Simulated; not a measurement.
## Geometry relaxation, with input and output: Si2NH6 (part 1 of 2)

System: Si2NH6, multiplicity 2.
Method: r2SCAN/def2-SVP, UKS.

Figures and captions count atoms from 1; the log counts them from 0 in places.

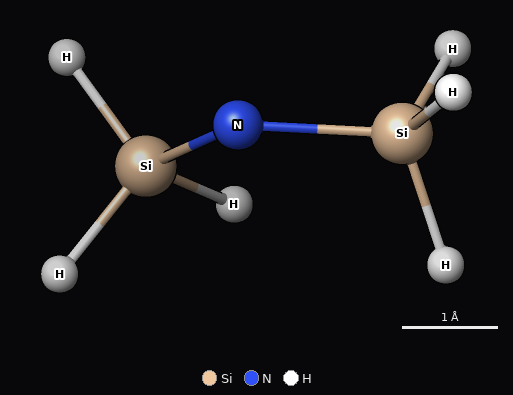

*The starting structure (ball-and-stick view, seen at a tilt).*

Bond lengths as drawn: H–Si 1.49 Å and N–Si 1.74 Å.

The input:
```yaml
crystal:
  periodic: [false, false, false]
  atoms:
    - {symbol: Si, position_ang: [-0.519450, 1.440730, -0.815850]}
    - {symbol: "N", position_ang: [-0.000690, -0.000090, 0.000350]}
    - {symbol: Si, position_ang: [-0.265590, -1.552910, -0.727470]}
    - {symbol: H, position_ang: [-1.148110, 1.019270, -2.096710]}
    - {symbol: H, position_ang: [-1.512750, 2.195720, -0.007190]}
    - {symbol: H, position_ang: [0.625850, 2.343510, -1.105390]}
    - {symbol: H, position_ang: [-1.713780, -1.813530, -0.940290]}
    - {symbol: H, position_ang: [0.285610, -2.575110, 0.202450]}
    - {symbol: H, position_ang: [0.422990, -1.661990, -2.040670]}
basis:
  gaussian:
    orbitals: def2-SVP
magnetization:
  spin_polarized: true
  initial_magnetization: 1
hamiltonian:
  xc: r2scan
relax: {}
```

Command:
```bash
dft run run.yaml --threads 1 --pin off --max-ram 3480MiB --events-out events.jsonl --progress --plain --runs-dir runs
```

What the program printed:
```
The last accepted step is kept in runs//last_step.txt (removed where the run ends without a failure and the disk answers)
Functional definition: r2SCAN
  name "r2SCAN"
  parameter k0 = 0.174
  parameter k1 = 0.065
  parameter a1 = 4.9479
  exchange = r2scan_x(k0 = k0, k1 = k1, a1 = a1)
  correlation = r2scan_c
912 factors; their error is unknown
mean field evaluation 1: about -17327.7476 eV, gradient 3.4e1 eV
mean field evaluation 2: about -17305.2558 eV, gradient 7.0e1 eV
mean field evaluation 4: about -17333.0300 eV, gradient 2.2e0 eV
mean field evaluation 8: about -17333.0632 eV, gradient 4.0e-2 eV
mean field evaluation 16: about -17332.9899 eV, gradient 2.2e-5 eV
mean field -17332.98989202 eV, -636.9756298091 hartree, gradient 2.2e-5 eV, S^2 0.756116; 3 other end points of the search recorded, 0 dependent functions left out
the calculation of the forces begins
reference -17332.98990367 eV, -636.9756302373 hartree; 21, 20 occupied and 59, 60 virtual orbitals, 912 factors
relax step   1: F+E_penalty+E_count = -17332.98989202 eV  Δ(F+E_penalty+E_count) = +0.000e0 eV  max|allowed force component| = 5.805e-1 eV/Å  Δτ_max = 0.0000 Å  (73 SCF iters, accepted)
these checks for a lower state are left out or cut short: starts, cluster_reference, orbital_swaps, neighbouring_geometries, increment
912 factors; their error is unknown
mean field evaluation 32: about -17333.0876 eV, gradient 5.9e-4 eV
mean field -17333.08755032 eV, -636.9792186856 hartree, gradient 1.8e-5 eV, S^2 0.756437; 0 other end points of the search recorded, 0 dependent functions left out
[... from here on the field's lines of each further geometry are left out, up to the last ...]
relax step   2: F+E_penalty+E_count = -17333.08755032 eV  Δ(F+E_penalty+E_count) = -9.766e-2 eV  max|allowed force component| = 1.342e-1 eV/Å  Δτ_max = 0.1767 Å  (37 SCF iters, accepted)
relax step   3: F+E_penalty+E_count = -17333.09927908 eV  Δ(F+E_penalty+E_count) = -1.173e-2 eV  max|allowed force component| = 1.321e-1 eV/Å  Δτ_max = 0.0664 Å  (37 SCF iters, accepted)
relax step   4: F+E_penalty+E_count = -17333.10769492 eV  Δ(F+E_penalty+E_count) = -8.416e-3 eV  max|allowed force component| = 1.617e-1 eV/Å  Δτ_max = 0.0991 Å  (41 SCF iters, accepted)
relax step   5: F+E_penalty+E_count = -17333.12241498 eV  Δ(F+E_penalty+E_count) = -1.472e-2 eV  max|allowed force component| = 8.682e-2 eV/Å  Δτ_max = 0.1312 Å  (40 SCF iters, accepted)
relax step   6: F+E_penalty+E_count = -17333.12537374 eV  Δ(F+E_penalty+E_count) = -2.959e-3 eV  max|allowed force component| = 5.891e-2 eV/Å  Δτ_max = 0.0735 Å  (41 SCF iters, accepted)
relax step   7: F+E_penalty+E_count = -17333.12474614 eV  Δ(F+E_penalty+E_count) = +6.276e-4 eV  max|allowed force component| = 1.164e-1 eV/Å  Δτ_max = 0.0559 Å  (42 SCF iters, rejected (line search))
relax step   8: F+E_penalty+E_count = -17333.12594129 eV  Δ(F+E_penalty+E_count) = -5.675e-4 eV  max|allowed force component| = 3.557e-2 eV/Å  Δτ_max = 0.0170 Å  (42 SCF iters, accepted)
relax step   9: F+E_penalty+E_count = -17333.12613817 eV  Δ(F+E_penalty+E_count) = -1.969e-4 eV  max|allowed force component| = 2.832e-2 eV/Å  Δτ_max = 0.0248 Å  (41 SCF iters, accepted)
relax step  10: F+E_penalty+E_count = -17333.12624956 eV  Δ(F+E_penalty+E_count) = -1.114e-4 eV  max|allowed force component| = 4.580e-3 eV/Å  Δτ_max = 0.0043 Å  (36 SCF iters, accepted)
relax step  11: F+E_penalty+E_count = -17333.12625490 eV  Δ(F+E_penalty+E_count) = -5.344e-6 eV  max|allowed force component| = 1.557e-3 eV/Å  Δτ_max = 0.0007 Å  (37 SCF iters, accepted)
relax step  12: F+E_penalty+E_count = -17333.12625869 eV  Δ(F+E_penalty+E_count) = -3.794e-6 eV  max|allowed force component| = 1.966e-3 eV/Å  Δτ_max = 0.0010 Å  (36 SCF iters, accepted)
relax step  13: F+E_penalty+E_count = -17333.12637784 eV  Δ(F+E_penalty+E_count) = -1.191e-4 eV  max|allowed force component| = 2.407e-2 eV/Å  Δτ_max = 0.0211 Å  (42 SCF iters, accepted)
relax step  14: F+E_penalty+E_count = -17333.12731641 eV  Δ(F+E_penalty+E_count) = -9.386e-4 eV  max|allowed force component| = 1.029e-1 eV/Å  Δτ_max = 0.0628 Å  (43 SCF iters, accepted)
relax step  15: F+E_penalty+E_count = -17333.12873890 eV  Δ(F+E_penalty+E_count) = -1.422e-3 eV  max|allowed force component| = 4.872e-2 eV/Å  Δτ_max = 0.0148 Å  (40 SCF iters, accepted)
relax step  16: F+E_penalty+E_count = -17333.12986465 eV  Δ(F+E_penalty+E_count) = -1.126e-3 eV  max|allowed force component| = 8.678e-2 eV/Å  Δτ_max = 0.0249 Å  (41 SCF iters, accepted)
relax step  17: F+E_penalty+E_count = -17333.13114827 eV  Δ(F+E_penalty+E_count) = -1.284e-3 eV  max|allowed force component| = 2.309e-1 eV/Å  Δτ_max = 0.1199 Å  (44 SCF iters, accepted)
relax step  18: F+E_penalty+E_count = -17333.13359936 eV  Δ(F+E_penalty+E_count) = -2.451e-3 eV  max|allowed force component| = 6.204e-2 eV/Å  Δτ_max = 0.0430 Å  (45 SCF iters, accepted)
relax step  19: F+E_penalty+E_count = -17333.13562109 eV  Δ(F+E_penalty+E_count) = -2.022e-3 eV  max|allowed force component| = 8.314e-2 eV/Å  Δτ_max = 0.0735 Å  (41 SCF iters, accepted)
relax step  20: F+E_penalty+E_count = -17333.13689985 eV  Δ(F+E_penalty+E_count) = -1.279e-3 eV  max|allowed force component| = 6.907e-2 eV/Å  Δτ_max = 0.0615 Å  (40 SCF iters, accepted)
relax step  21: F+E_penalty+E_count = -17333.13754783 eV  Δ(F+E_penalty+E_count) = -6.480e-4 eV  max|allowed force component| = 4.975e-2 eV/Å  Δτ_max = 0.0417 Å  (38 SCF iters, accepted)
relax step  22: F+E_penalty+E_count = -17333.13847703 eV  Δ(F+E_penalty+E_count) = -9.292e-4 eV  max|allowed force component| = 3.716e-2 eV/Å  Δτ_max = 0.0539 Å  (39 SCF iters, accepted)
relax step  23: F+E_penalty+E_count = -17333.13933848 eV  Δ(F+E_penalty+E_count) = -8.615e-4 eV  max|allowed force component| = 7.701e-2 eV/Å  Δτ_max = 0.0799 Å  (41 SCF iters, accepted)
relax step  24: F+E_penalty+E_count = -17333.13987325 eV  Δ(F+E_penalty+E_count) = -5.348e-4 eV  max|allowed force component| = 6.319e-2 eV/Å  Δτ_max = 0.0200 Å  (40 SCF iters, accepted)
relax step  25: F+E_penalty+E_count = -17333.14110816 eV  Δ(F+E_penalty+E_count) = -1.235e-3 eV  max|allowed force component| = 4.534e-2 eV/Å  Δτ_max = 0.0737 Å  (38 SCF iters, accepted)
relax step  26: F+E_penalty+E_count = -17333.14152076 eV  Δ(F+E_penalty+E_count) = -4.126e-4 eV  max|allowed force component| = 4.077e-2 eV/Å  Δτ_max = 0.0857 Å  (40 SCF iters, accepted)
relax step  27: F+E_penalty+E_count = -17333.14174199 eV  Δ(F+E_penalty+E_count) = -2.212e-4 eV  max|allowed force component| = 3.073e-2 eV/Å  Δτ_max = 0.0159 Å  (32 SCF iters, accepted)
relax step  28: F+E_penalty+E_count = -17333.14199908 eV  Δ(F+E_penalty+E_count) = -2.571e-4 eV  max|allowed force component| = 2.141e-2 eV/Å  Δτ_max = 0.0219 Å  (39 SCF iters, accepted)
relax step  29: F+E_penalty+E_count = -17333.14217386 eV  Δ(F+E_penalty+E_count) = -1.748e-4 eV  max|allowed force component| = 1.346e-2 eV/Å  Δτ_max = 0.0309 Å  (40 SCF iters, accepted)
relax step  30: F+E_penalty+E_count = -17333.14224826 eV  Δ(F+E_penalty+E_count) = -7.440e-5 eV  max|allowed force component| = 4.163e-2 eV/Å  Δτ_max = 0.0618 Å  (39 SCF iters, accepted)
relax step  31: F+E_penalty+E_count = -17333.14238328 eV  Δ(F+E_penalty+E_count) = -1.350e-4 eV  max|allowed force component| = 2.687e-2 eV/Å  Δτ_max = 0.0063 Å  (30 SCF iters, accepted)
relax step  32: F+E_penalty+E_count = -17333.14238468 eV  Δ(F+E_penalty+E_count) = -1.398e-6 eV  max|allowed force component| = 3.214e-2 eV/Å  Δτ_max = 0.0016 Å  (29 SCF iters, accepted)
relax step  33: F+E_penalty+E_count = -17333.14249088 eV  Δ(F+E_penalty+E_count) = -1.062e-4 eV  max|allowed force component| = 2.157e-2 eV/Å  Δτ_max = 0.0260 Å  (41 SCF iters, accepted)
relax step  34: F+E_penalty+E_count = -17333.14258199 eV  Δ(F+E_penalty+E_count) = -9.112e-5 eV  max|allowed force component| = 1.249e-2 eV/Å  Δτ_max = 0.0569 Å  (39 SCF iters, accepted)
the calculation of the forces begins
reference -17333.14263003 eV, -636.9812428274 hartree; 21, 20 occupied and 59, 60 virtual orbitals, 912 factors
relax step  35: F+E_penalty+E_count = -17333.14261793 eV  Δ(F+E_penalty+E_count) = -3.594e-5 eV  max|allowed force component| = 9.524e-3 eV/Å  Δτ_max = 0.0144 Å  (33 SCF iters, accepted)
912 factors; their error is unknown
mean field evaluation 320: about -17333.2157 eV, gradient 4.4e-1 eV
```

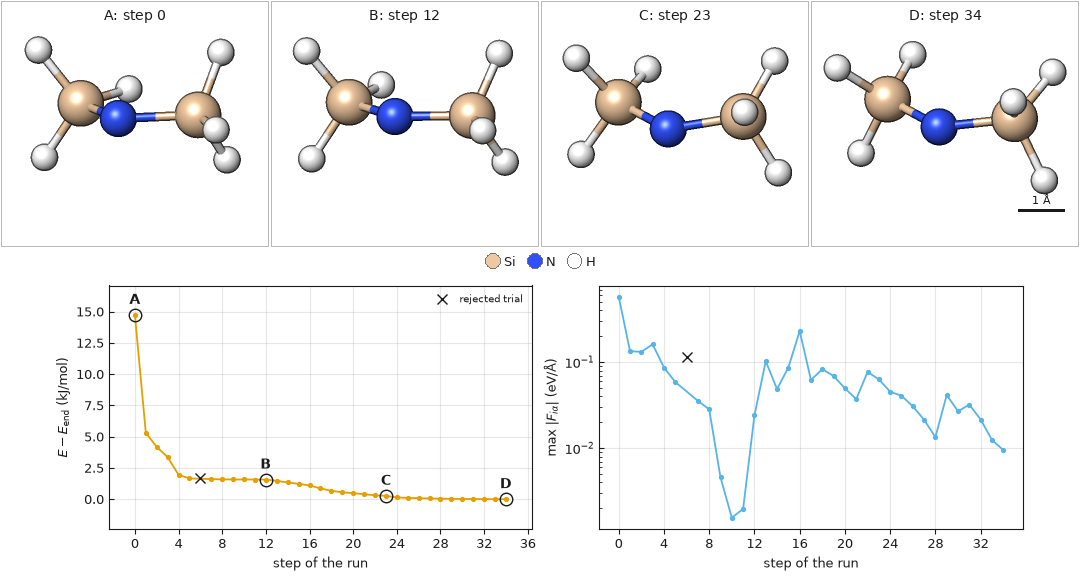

*Frames of the relaxation (ball-and-stick view, seen at a tilt) above the curves, on which the letters mark them (the first geometry is step 0 here and step 1 in the log).*

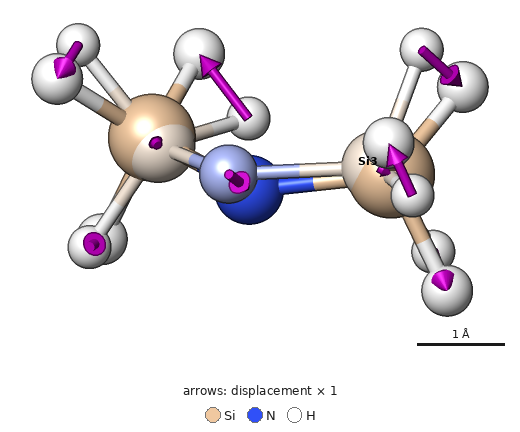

*Start (faint) and end (solid) with the displacements as pink arrows, at true length (ball-and-stick view, seen at a tilt). The two geometries are laid on each other by the best rigid fit.*

H4 moves most after the best rigid fit: 0.94 Å. By element the largest moves are H 0.94 Å, N 0.52 Å, Si 0.17 Å. Among the contacts that change: Si1–H4 1.488 → 1.499 Å, N2–Si3 1.735 → 1.731 Å. Among the angles that change: Si1–N2–Si3 120.0° → 141.6°, N2–Si1–H4 107.2° → 116.3°, N2–Si3–H9 111.4° → 116.3°. Over 34 geometry steps the energy falls by 14.7 kJ/mol. The largest force component goes from 0.58 to 0.0095 eV/Å. The line search rejected the trial step at point 6 (counted from 0) and went back. (Atoms are counted from 1 in the order of the input.)

```
mean field -17333.14261793 eV, -636.9812423830 hartree, gradient 2.7e-5 eV, S^2 0.756739; 4 other end points of the search recorded, 0 dependent functions left out
the calculation of the forces begins
reference -17333.14263003 eV, -636.9812428274 hartree; 21, 20 occupied and 59, 60 virtual orbitals, 912 factors
Total energy: -17333.14263003 eV, -636.9812428274 hartree
Atom 0 at    -0.523922     1.563335    -0.895372 Å, force     0.004734     0.005802     0.002602 eV/Å
Atom 1 at    -0.459688    -0.042346    -0.252133 Å, force    -0.000663     0.004356    -0.002708 eV/Å
Atom 2 at    -0.333088    -1.696549    -0.745425 Å, force    -0.002290    -0.005768    -0.002647 eV/Å
Atom 3 at    -0.553677     1.680499    -2.389785 Å, force    -0.003644    -0.000034     0.007893 eV/Å
Atom 4 at    -1.740052     2.231490    -0.336389 Å, force     0.008594    -0.007358    -0.006255 eV/Å
Atom 5 at     0.691637     2.274985    -0.386743 Å, force    -0.007271    -0.004932    -0.001561 eV/Å
Atom 6 at    -1.558190    -2.394062    -0.241737 Å, force     0.007611     0.003089    -0.002349 eV/Å
Atom 7 at     0.865462    -2.277581    -0.063718 Å, force    -0.007513     0.005018    -0.004500 eV/Å
Atom 8 at    -0.214402    -1.944170    -2.219468 Å, force     0.000442    -0.000172     0.009524 eV/Å
Dipole moment:     0.006382    -0.005179    -0.120732 e Å
```

Trajectory as extended XYZ (Å, eV, eV/Å), 35 frames, from step=1 to step=35:
```
9
Properties=species:S:1:pos:R:3:forces:R:3 step=1 energy=-17332.98989
Si   -0.5194    1.4407   -0.8158   -0.1995   0.0443  -0.3802
N    -0.0007   -0.0001    0.0003    0.1156   0.2688   0.2651
Si   -0.2656   -1.5529   -0.7275    0.3393  -0.5454   0.5805
H    -1.1481    1.0193   -2.0967   -0.1923   0.2962  -0.3348
H    -1.5128    2.1957   -0.0072   -0.0589  -0.0030   0.1797
H     0.6259    2.3435   -1.1054    0.1803   0.0134   0.0568
H    -1.7138   -1.8135   -0.9403   -0.2408   0.0605  -0.0410
H     0.2856   -2.5751    0.2024   -0.0415  -0.2176  -0.1106
H     0.4230   -1.6620   -2.0407    0.0978   0.0828  -0.2156
9
Properties=species:S:1:pos:R:3:forces:R:3 step=2 energy=-17333.08755
Si   -0.5442    1.4422   -0.8635   -0.0632   0.1342  -0.1026
N    -0.0102    0.0136   -0.0157   -0.0283  -0.0576  -0.0635
Si   -0.2345   -1.5893   -0.6724    0.0314  -0.0926   0.0472
H    -1.2044    1.1603   -2.1871    0.0317   0.0866   0.0733
H    -1.5029    2.1830    0.0115   -0.0293  -0.0496   0.0301
H     0.6366    2.3306   -1.0872    0.0472  -0.0446  -0.0088
H    -1.6951   -1.8141   -0.9160   -0.0647  -0.0228   0.0542
H     0.2966   -2.6669    0.2112   -0.0083   0.0596  -0.0078
H     0.4321   -1.6638   -2.0115    0.0835  -0.0132  -0.0222
9
Properties=species:S:1:pos:R:3:forces:R:3 step=3 energy=-17333.09928
Si   -0.5498    1.4562   -0.8724   -0.0124   0.0613  -0.0154
N    -0.0224    0.0127   -0.0398   -0.0637  -0.0591  -0.1321
Si   -0.2347   -1.6026   -0.6747    0.0092   0.0060   0.0180
H    -1.2162    1.2241   -2.2014    0.0329   0.0316   0.0685
H    -1.5094    2.1735    0.0241    0.0210  -0.0212   0.0005
H     0.6515    2.3224   -1.0857   -0.0092  -0.0233   0.0162
H    -1.7010   -1.8383   -0.8956    0.0186  -0.0203   0.0054
H     0.3014   -2.6659    0.2207    0.0078   0.0471   0.0218
H     0.4548   -1.6864   -2.0059   -0.0043  -0.0223   0.0171
9
Properties=species:S:1:pos:R:3:forces:R:3 step=4 energy=-17333.10769
Si   -0.5537    1.4952   -0.8743   -0.0543  -0.0604  -0.1126
N    -0.0675    0.0024   -0.1275    0.0831  -0.0140   0.1617
Si   -0.2341   -1.6382   -0.6786   -0.0056   0.0647  -0.0045
H    -1.2225    1.3062   -2.2025   -0.0246   0.1156  -0.0322
H    -1.5044    2.1964    0.0462    0.0597  -0.0346   0.0042
H     0.6646    2.3445   -1.0672   -0.0265  -0.0399   0.0486
H    -1.6947   -1.9002   -0.8851   -0.0285  -0.0767  -0.0179
H     0.3203   -2.6633    0.2567   -0.0133   0.1201  -0.0091
H     0.4661   -1.7474   -1.9985    0.0101  -0.0748  -0.0381
9
Properties=species:S:1:pos:R:3:forces:R:3 step=5 energy=-17333.12242
Si   -0.5652    1.5158   -0.8937    0.0223  -0.0500   0.0368
N    -0.0958   -0.0020   -0.1825   -0.0203   0.0284  -0.0348
Si   -0.2361   -1.6611   -0.6858    0.0056   0.0286   0.0134
H    -1.2457    1.4323   -2.2303    0.0211   0.0291   0.0445
H    -1.4839    2.1974    0.0744    0.0259  -0.0380  -0.0358
H     0.6756    2.3444   -1.0340   -0.0399  -0.0426  -0.0023
H    -1.6906   -1.9804   -0.8824    0.0388  -0.0186  -0.0081
H     0.3409   -2.6230    0.3021   -0.0263   0.0868  -0.0395
H     0.4748   -1.8277   -1.9985   -0.0271  -0.0237   0.0258
9
Properties=species:S:1:pos:R:3:forces:R:3 step=6 energy=-17333.12537
Si   -0.5679    1.5306   -0.8966    0.0015  -0.0456  -0.0040
N    -0.1159   -0.0045   -0.2208   -0.0327   0.0246  -0.0589
Si   -0.2378   -1.6722   -0.6908    0.0218  -0.0153   0.0385
H    -1.2521    1.5054   -2.2334    0.0208  -0.0093   0.0394
H    -1.4812    2.1923    0.0882    0.0301  -0.0084  -0.0124
H     0.6860    2.3390   -1.0239   -0.0265  -0.0126   0.0170
H    -1.6835   -2.0281   -0.8850    0.0239   0.0097   0.0065
H     0.3528   -2.5910    0.3288   -0.0290   0.0499  -0.0496
H     0.4736   -1.8759   -1.9973   -0.0100   0.0070   0.0235
9
Properties=species:S:1:pos:R:3:forces:R:3 step=7 energy=-17333.12475 accepted=F
Si   -0.5721    1.5397   -0.9022   -0.0224   0.0409  -0.0401
N    -0.1428   -0.0090   -0.2695    0.0486   0.0069   0.1035
Si   -0.2347   -1.6829   -0.6873   -0.0535  -0.0358  -0.1164
H    -1.2558    1.5525   -2.2369    0.0024   0.0083   0.0058
H    -1.4753    2.1896    0.0992    0.0209   0.0038  -0.0104
H     0.6930    2.3328   -1.0103   -0.0203   0.0016   0.0109
H    -1.6784   -2.0501   -0.8753    0.0223  -0.0222   0.0066
H     0.3614   -2.5794    0.3425    0.0083   0.0213   0.0193
H     0.4788   -1.8977   -1.9908   -0.0063  -0.0247   0.0208
9
Properties=species:S:1:pos:R:3:forces:R:3 step=8 energy=-17333.12594
Si   -0.5700    1.5304   -0.8999    0.0081   0.0081   0.0196
N    -0.1254   -0.0047   -0.2349    0.0054  -0.0356   0.0077
Si   -0.2385   -1.6730   -0.6928   -0.0008   0.0196  -0.0002
H    -1.2522    1.5099   -2.2335   -0.0096   0.0160  -0.0174
H    -1.4737    2.1892    0.0929   -0.0095   0.0151  -0.0063
H     0.6872    2.3323   -1.0148   -0.0006   0.0145  -0.0102
H    -1.6821   -2.0337   -0.8835    0.0011  -0.0056   0.0000
H     0.3548   -2.5750    0.3322    0.0060  -0.0253   0.0072
H     0.4740   -1.8798   -1.9965   -0.0002  -0.0070  -0.0003
9
Properties=species:S:1:pos:R:3:forces:R:3 step=9 energy=-17333.12614
Si   -0.5707    1.5348   -0.9000   -0.0038   0.0283  -0.0045
N    -0.1322   -0.0077   -0.2476    0.0019  -0.0005   0.0088
Si   -0.2375   -1.6792   -0.6921   -0.0038  -0.0111  -0.0133
H    -1.2535    1.5347   -2.2342   -0.0030  -0.0086  -0.0069
H    -1.4718    2.1977    0.0928   -0.0053  -0.0103   0.0081
H     0.6853    2.3396   -1.0117    0.0114  -0.0094   0.0003
H    -1.6791   -2.0493   -0.8797   -0.0021   0.0043  -0.0016
H     0.3575   -2.5791    0.3353    0.0063   0.0037   0.0121
H     0.4762   -1.8959   -1.9936   -0.0014   0.0035  -0.0029
9
Properties=species:S:1:pos:R:3:forces:R:3 step=10 energy=-17333.12625
Si   -0.5706    1.5352   -0.8999   -0.0002  -0.0046  -0.0008
N    -0.1312   -0.0070   -0.2452   -0.0026   0.0010  -0.0002
Si   -0.2377   -1.6782   -0.6924    0.0007   0.0027  -0.0024
H    -1.2534    1.5305   -2.2349    0.0016   0.0005   0.0026
H    -1.4740    2.1941    0.0938    0.0022  -0.0002  -0.0016
H     0.6879    2.3363   -1.0126   -0.0019  -0.0008   0.0010
H    -1.6800   -2.0457   -0.8808    0.0026   0.0000   0.0016
H     0.3581   -2.5770    0.3363   -0.0012   0.0023  -0.0029
H     0.4750   -1.8925   -1.9951   -0.0011  -0.0009   0.0028
```

Run time: the run behind this (9 atoms in its input) needed 4.7 min of wall time on one thread of Arm Neoverse V2. The host was shared, so the time is rough. The program was a development build.
